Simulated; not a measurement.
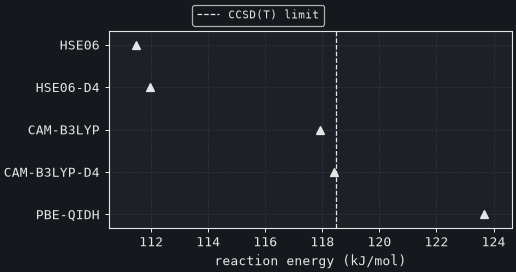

Electronic reaction energy of CH₅NOSi (C1N[SiH2]O1) → CH₅NOSi (NC1O[SiH2]1) (SMILES in brackets) at several levels (functionals in def2-TZVPP unless a basis is named), isolated molecules at PBE0-D4 triple-zeta geometries, minima by their frequencies, no zero-point or thermal terms. The line is frozen-core CCSD(T) at the basis limit (MP2 extrapolated from triple and quadruple zeta, plus CCSD(T) less MP2 in a smaller set). PBE-QIDH holds a correlation term that converges slowly with the basis, so part of the distance to the limit is basis error. No dispersion term is added to HSE06, CAM-B3LYP and PBE-QIDH.

> What range do the values span, the line included?

From 111.5 kJ/mol (HSE06) to 123.7 kJ/mol (PBE-QIDH).

> Give the values.

```
        level  kJ/mol  less CCSD(T) limit
        HSE06   111.5                −7.0
     HSE06-D4   111.9                −6.5
    CAM-B3LYP   117.9                −0.6
 CAM-B3LYP-D4   118.4                −0.1
     PBE-QIDH   123.7                 5.2
CCSD(T) limit   118.5                 0.0
```
